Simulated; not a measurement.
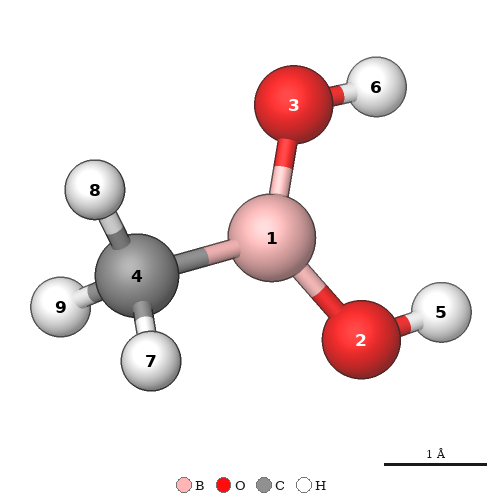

Numbered structure. The computed structure is the end point of a PBE0-D4/def2-TZVP optimisation.

List the bonds and their lengths.

```json
{"bond": "B1–O2", "length (Å)": "1.370"}
{"bond": "B1–O3", "length (Å)": "1.370"}
{"bond": "B1–C4", "length (Å)": "1.566"}
{"bond": "O2–H5", "length (Å)": "0.960"}
{"bond": "O3–H6", "length (Å)": "0.960"}
{"bond": "C4–H7", "length (Å)": "1.092"}
{"bond": "C4–H8", "length (Å)": "1.091"}
{"bond": "C4–H9", "length (Å)": "1.096"}
```

Time and hardware: the PBE0-D4/def2-TZVP relaxation behind this (9 atoms in its input) took 5 s on 8 threads of Arm Neoverse V2. The host was shared with other jobs. The program was a development build.
